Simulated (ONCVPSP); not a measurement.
# Pseudopotential generation for gallium: ONCV, PBEsol

Do these settings give a usable potential? It is generated, then checked for transferability, scattering, ghosts and hardness.

Method: ONCVPSP 4.0.1, PBEsol, scalar-relativistic.

**1. The design**

The settings as typed:

```
element                 : gallium (Ga, Z = 31)
type                    : optimised norm-conserving Vanderbilt (ONCV)
frozen core             : [Ar]
valence charge          : 13
reference configuration : 3d10 4s2 4p1
partial waves           : 4s: rc 2.00 bohr, ncon 4, nbas 8, qcut 2.6 1/bohr, 2 projectors, debl 0.7 Ha; 4p: rc 2.85 bohr, ncon 5, nbas 8, qcut 2.9 1/bohr, 2 projectors, debl 3.5 Ha; 3d: rc 0.90 bohr, ncon 4, nbas 9, qcut 16.5 1/bohr, 2 projectors, debl 1 Ha
local potential         : polynomial inside 0.70 bohr (lpopt 5, dvloc0 -1 Ha)
core correction         : Teter function, fcfact 2, rcfact 1.35
```

**2. Generating the potential**

The input, Ga.dat:

```
# ATOM AND REFERENCE CONFIGURATION
# atsym  z   nc   nv     iexc    psfile
  Ga 31.00    5    3  -116133      upf
#
#   n    l    f
    1    0    2.00
    2    0    2.00
    2    1    6.00
    3    0    2.00
    3    1    6.00
    3    2   10.00
    4    0    2.00
    4    1    1.00
#
# PSEUDOPOTENTIAL AND OPTIMIZATION
# lmax
    2
#
#   l,   rc,      ep,       ncon, nbas, qcut
    0    2.00    0.00    4    8    2.60
    1    2.85    0.00    5    8    2.90
    2    0.90    0.00    4    9   16.50
#
# LOCAL POTENTIAL
# lloc, lpopt,  rc(5),   dvloc0
    4    5    0.70   -1.00
#
# VANDERBILT-KLEINMAN-BYLANDER PROJECTORs
# l, nproj, debl
    0    2    0.70
    1    2    3.50
    2    2    1.00
#
# MODEL CORE CHARGE
# icmod, fcfact, rcfact
    3    2.00    1.35
#
# LOG DERIVATIVE ANALYSIS
# epsh1, epsh2, depsh
   -2.00    5.00    0.02
#
# OUTPUT GRID
# rlmax, drl
    6.00    0.01
#
# TEST CONFIGURATIONS
# ncnf
    4
# nvcnf
#   n    l    f
    3
    3    2   10.00
    4    0    2.00
    4    1    0.00
#
    3
    3    2   10.00
    4    0    1.00
    4    1    0.00
#
    3
    3    2   10.00
    4    0    0.00
    4    1    0.00
#
    3
    3    2   10.00
    4    0    2.00
    4    1    0.50
#
```

Launch:

```
$ oncvpsp.x < Ga.dat > Ga.out
```

What the program wrote to Ga.out (without the consistency checks and plot data):

```text
ONCVPSP  (Optimized Norm-Conservinng Vanderbilt PSeudopotential)
scalar-relativistic version 4.0.1

#   n    l    f        energy (Ha)
    1    0    2.00    -3.7561965E+02
    2    0    2.00    -4.6348649E+01
    2    1    6.00    -4.0359209E+01
    3    0    2.00    -5.4307204E+00
    3    1    6.00    -3.6264969E+00
    3    2   10.00    -7.0419174E-01
    4    0    2.00    -3.2937413E-01
    4    1    1.00    -9.4479440E-02

Reference configufation results
  iterations    32
  all-electron total energy (Ha)   -1.94245904D+03

Begin loop to  construct optimized pseudo wave functions
and semi-local pseudopoentials for all angular momenta

   Wellstate for l =  0  n =  5
     eigenvalue =   0.3706
     asymptotic potential =   0.8706
     half-point radius =  5.0768

Calculating optimized projector #   1

 for l=   0

    Fraction of norm inside rc  0.405525
    Optimizing pswf for qcut=   2.59 a_B^-1,  ecut=   3.35 Ha
    Residual kinetic energy error=  1.20D-02 Ha

    Energy error per electron        Cutoff
         Ha          eV             Ha
         0.01000     0.27211        3.65
         0.00100     0.02721       31.74
         0.00010     0.00272       42.69
         0.00001     0.00027       55.32

Calculating optimized projector #   2

 for l=   0

    Fraction of norm inside rc  0.169557
    Optimizing pswf for qcut=   2.59 a_B^-1,  ecut=   3.35 Ha
    Residual kinetic energy error=  1.37D-02 Ha

    Energy error per electron        Cutoff
         Ha          eV             Ha
         0.01000     0.27211        3.67
         0.00100     0.02721       11.47
         0.00010     0.00272       38.28
         0.00001     0.00027       60.05

   Wellstate for l =  1  n =  7
     eigenvalue =   3.4055
     asymptotic potential =   3.9055
     half-point radius =  4.4616

Calculating optimized projector #   1

 for l=   1

    Fraction of norm inside rc  0.426119
    Optimizing pswf for qcut=   2.91 a_B^-1,  ecut=   4.22 Ha
    Residual kinetic energy error=  1.67D-04 Ha

    Energy error per electron        Cutoff
         Ha          eV             Ha
         0.01000     0.27211        1.33
         0.00100     0.02721        2.23
         0.00010     0.00272        6.14
         0.00001     0.00027       21.18

Calculating optimized projector #   2

 for l=   1

    Fraction of norm inside rc  0.216181
    Optimizing pswf for qcut=   2.91 a_B^-1,  ecut=   4.22 Ha
    Residual kinetic energy error=  1.35D-01 Ha

    Energy error per electron        Cutoff
         Ha          eV             Ha
         0.01000     0.27211        7.19
         0.00100     0.02721       14.28
         0.00010     0.00272       26.72
         0.00001     0.00027       30.04

   Wellstate for l =  2  n =  4
     eigenvalue =   0.2958
     asymptotic potential =   0.7958
     half-point radius =  6.0862

Calculating optimized projector #   1

 for l=   2

    Fraction of norm inside rc  0.676109
    Optimizing pswf for qcut=  16.52 a_B^-1,  ecut= 136.47 Ha
    Residual kinetic energy error=  1.62D-05 Ha

    Energy error per electron        Cutoff
         Ha          eV             Ha
         0.01000     0.27211       96.97
         0.00100     0.02721      113.54
         0.00010     0.00272      126.05
         0.00001     0.00027      161.88

Calculating optimized projector #   2

 for l=   2

    Fraction of norm inside rc  0.023877
    Optimizing pswf for qcut=  16.52 a_B^-1,  ecut= 136.47 Ha
    Residual kinetic energy error=  1.04D-06 Ha

    Energy error per electron        Cutoff
         Ha          eV             Ha
         0.01000     0.27211       68.62
         0.00100     0.02721       92.78
         0.00010     0.00272      111.05
         0.00001     0.00027      124.83

Construct Vanderbilt / Kleinmman-Bylander projectors

B matrix Hermiticity error, ll=   0
   1   2    3.1483E-05

  Orthonormal projector coefficients  1.3842E+01  3.9894E+00

B matrix Hermiticity error, ll=   1
   1   2    5.1352E-05

  Orthonormal projector coefficients  8.1989E+00  5.5305E-01

B matrix Hermiticity error, ll=   2
   1   2    8.2980E-05

  Orthonormal projector coefficients -1.4586E+01 -4.1887E+00

Model core correction analysis
  based on d2Exc/dn_idn_j

d2excae - all-electron derivatives

   -3.043060D-02   -6.147932D-03   -2.484510D-03
   -6.147153D-03   -3.283828D-02   -2.472083D-02
   -2.484224D-03   -2.471605D-02   -2.958694D-02

d2excps - pseudofunction derivatives with no core correction

   -4.952493D-02   -7.264665D-03   -2.677495D-03
   -7.263873D-03   -3.267439D-02   -2.461742D-02
   -2.677242D-03   -2.461296D-02   -2.947535D-02

rms 2nd derivative error    6.387686E-03

rmatch, rhocmatch    0.7748   16.2201

Teter function model core charge with specified parameters

d2excps - pseudofunction derivatives with core correction

   -4.207181D-02   -6.938253D-03   -2.617013D-03
   -6.937456D-03   -3.263647D-02   -2.460660D-02
   -2.616756D-03   -2.460212D-02   -2.947214D-02

rms 2nd derivative error    3.899887E-03

Pseudoatom total energy  -77.129479

Diagnostic tests using Vanderbilt-Kleinman-Bylander pseudopotentials
  1 or more projectors used as specified by nproj input data

   l    rcore       rmatch      e in        delta e   norm test  slope test

   0   2.0056193   2.0665143  -0.3293741  -0.0000014   1.0000279   1.0000438
   0   2.0056193   2.0665143   0.3706259   0.0000006   1.0001039   1.0001039

   1   2.8544955   2.9411642  -0.0944794  -0.0000002   1.0000013   1.0000062
   1   2.8544955   2.9411642   3.4055206   0.0000013   1.0000450   1.0000450

   2   0.9051427   0.9326248  -0.7041917  -0.0000188   1.0001973   1.0002101
   2   0.9051427   0.9326248   0.2958083  -0.0000198   1.0003629   1.0003629

 Testing for bound ghosts
   n   l    E NL Schr. Eq   E Basis Diag.   E Cutoff

       0                       -8.510141     64.85  WARNING - GHOST(-)
   1   0       -0.329376       -0.325928     64.85

   2   1       -0.094480       -0.091535     36.99

   3   2       -0.704210       -0.691265    540.78

 Testing for highly-localized positive-energy ghosts
       l    <radius>/rc     E Basis Diag.   E Cutoff

       1        0.309784        1.320532     36.99  WARNING - GHOST(+)

Test configuration 0

   n   l     f        eae           eps        diff
   1   0  2.0000 -375.61965393
   2   0  2.0000  -46.34864928
   2   1  6.0000  -40.35920948
   3   0  2.0000   -5.43072042
   3   1  6.0000   -3.62649692
   3   2 10.0000   -0.70419174   -0.70421050   -1.88D-05
   4   0  2.0000   -0.32937413   -0.32937551   -1.38D-06
   4   1  1.0000   -0.09447944   -0.09447964   -1.96D-07

    Total energies and differences
      AE_ref= -1.94245904D+03  AE_tst= -1.94245904D+03  dif=  0.00D+00
      PS_ref= -7.71294790D+01  PS_tst= -7.71294790D+01  dif= -7.11D-14
      PSP excitation error=  7.11D-14

Test configuration 1

   n   l     f        eae           eps        diff
   1   0  2.0000 -375.92733777
   2   0  2.0000  -46.65355864
   2   1  6.0000  -40.66447422
   3   0  2.0000   -5.73608184
   3   1  6.0000   -3.93199529
   3   2 10.0000   -1.00907077   -1.00768476    1.39D-03
   4   0  2.0000   -0.60131681   -0.60160981   -2.93D-04

    Total energies and differences
      AE_ref= -1.94245904D+03  AE_tst= -1.94225032D+03  dif=  2.09D-01
      PS_ref= -7.71294790D+01  PS_tst= -7.69206278D+01  dif=  2.09D-01
      PSP excitation error= -1.24D-04

Test configuration 2

   n   l     f        eae           eps        diff
   1   0  2.0000 -376.37605627
   2   0  2.0000  -47.09223196
   2   1  6.0000  -41.10399110
   3   0  2.0000   -6.17882276
   3   1  6.0000   -4.37474556
   3   2 10.0000   -1.44746884   -1.44573122    1.74D-03
   4   0  1.0000   -0.95668758   -0.95747098   -7.83D-04

    Total energies and differences
      AE_ref= -1.94245904D+03  AE_tst= -1.94147356D+03  dif=  9.85D-01
      PS_ref= -7.71294790D+01  PS_tst= -7.61432173D+01  dif=  9.86D-01
      PSP excitation error= -7.80D-04

Test configuration 3

psatom: WARNING lschvkbb convergence error n,l,iter=   2   1   4
ea(ii),et,emin,emax -1.028629E-01 -1.131491E-01 -1.131491E-01 -1.131491E-01
run_config: WARNING for fully non-local PS atom, stg. 1
 WARNING no output for configuration 4

Test configuration 4

   n   l     f        eae           eps        diff
   1   0  2.0000 -375.76202856
   2   0  2.0000  -46.49009673
   2   1  6.0000  -40.50078163
   3   0  2.0000   -5.57232879
   3   1  6.0000   -3.76816382
   3   2 10.0000   -0.84569045   -0.84510943    5.81D-04
   4   0  2.0000   -0.45774685   -0.45781604   -6.92D-05
   4   1  0.5000   -0.20636738   -0.20643669   -6.93D-05

    Total energies and differences
      AE_ref= -1.94245904D+03  AE_tst= -1.94238455D+03  dif=  7.45D-02
      PS_ref= -7.71294790D+01  PS_tst= -7.70549675D+01  dif=  7.45D-02
      PSP excitation error= -2.16D-05
```

It took 4.3 s on 1 thread of Intel Xeon Platinum 8488C, shared host.

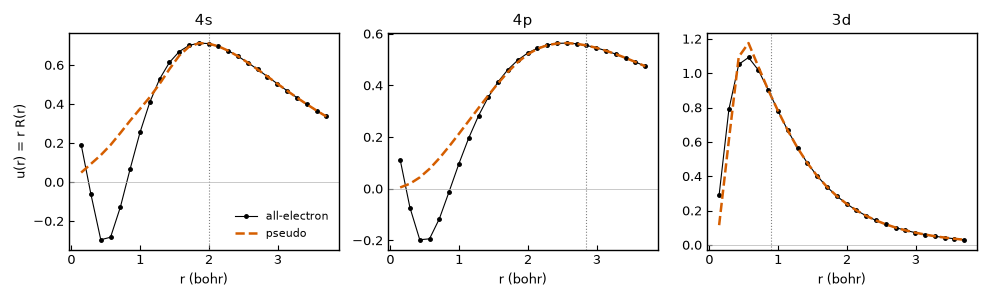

Bound waves of the atom and their pseudo partners (4s, 4p, 3d), with the matching radii dotted. The curves join 26 sampled radii, too few to resolve the innermost nodes.

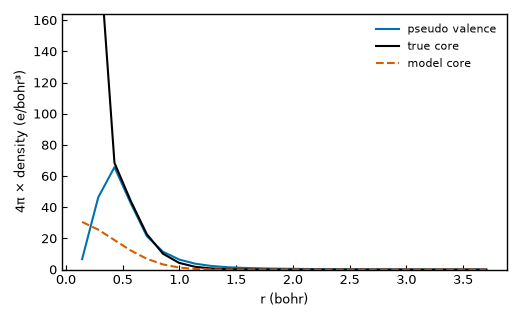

Valence density, true core and model core. The true core is left out near the nucleus, where the program caps it.

**3. The configuration tests of the same run**

1 test gave no usable energy difference (3d10 4s0 4p0).

Excitation and ionisation energies from 3d10 4s2 4p1, with the error of the potential.

| valence configuration | charge | ΔE all-electron (eV) | error AE − PS (meV) |
| --- | --- | --- | --- |
| 3d10 4s2 4p0 | +1 | 5.680 | -3.4 |
| 3d10 4s1 4p0 | +2 | 26.816 | -21 |
| 3d10 4s2 4p0.5 | +0.5 | 2.027 | -0.6 |

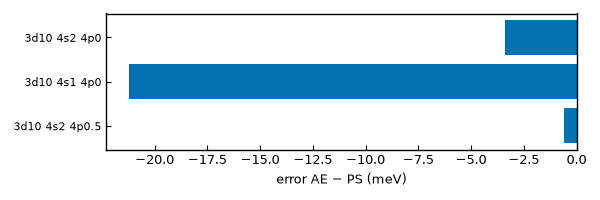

Error of the potential in each test configuration.

**4. Does it scatter like the atom?**

Taken from the files of the generation run. The phase is arctan(r·R′/R) of the radial function R, unwrapped, with energies in Ha. A pole is an energy at which the radial function vanishes at the test radius. The pseudo phase is shifted by a multiple of π to meet the all-electron one at the reference energy. Levels narrower than the energy grid can be missing from the poles. The last column is the largest difference on the grid between −0.5 and +0.5 Ha.

```tsv
channel	radius (bohr)	reference (Ha)	poles AE	poles PS	window around the reference with phases within 0.05 rad (Ha)	largest difference near zero (rad)
s	2.03	-0.33	1.24	1.24	below 3.2	0.000
p	2.89	-0.09	0.49, 3.40	0.48, 1.32, 3.40	below 1.1	0.002
d	0.92	-0.70	1.78	1.78	the whole range	0.000
```

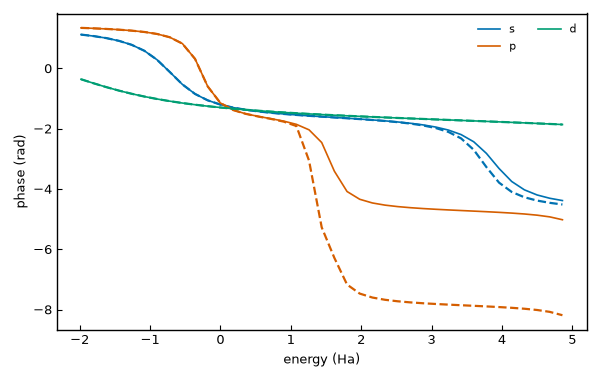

All-electron (solid) and pseudo (dashed) phases against energy.

**5. Plane-wave cutoff and ghosts**

From the same output: the cutoffs (Ha) at which the residual kinetic energy of the hardest occupied pseudo-wave falls to 1 and 0.1 mHa per electron are 114 Ha and 126 Ha.

The program's own ghost test: GHOST(-) flagged for s at -231.6 eV; GHOST(+) flagged for p at 35.9 eV.

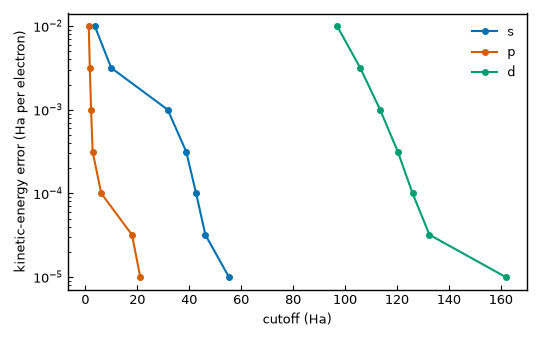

Convergence profile of the first projector's wave in each channel.

**6. Outcome**

```
                                                quantity                                        value
  cutoffs for 1 and 0.1 mHa per electron, occupied waves                            114 Ha and 126 Ha
                                            bound ghosts                              s at -231.57 eV
                                          GHOST(+) flags                                   p at 36 eV
                            largest test error (AE − PS)  -21 meV, for 3d10 4s1 4p0 (1 test unsolved)
largest phase difference near zero energy, channels read                                    0.002 rad
 rms error of d²Exc/dn², without and with the model core                            6.39 and 3.90 mHa
```

In words: It has a bound ghost (s), a state that the atom doesn't have, and that rules the file out. By total energies transferability is good where solved: the largest error is 21 meV on 26.8 eV, for 3d10 4s1 4p0. Atomic tests can pass in spite of a ghost, since they solve only for the levels asked. Of the tests 1 gave no usable energy difference, which is a warning in itself. It counts as very hard, with 114 Ha needed at the looser tolerance. At the looser tolerance the 3d wave is the slowest; 4s needs 32 Ha. Near zero energy the phases of the channels with partial waves agree within 0.002 rad. The program also flags highly localised states, GHOST(+) (p). All of this concerns the isolated atom, not yet a solid.
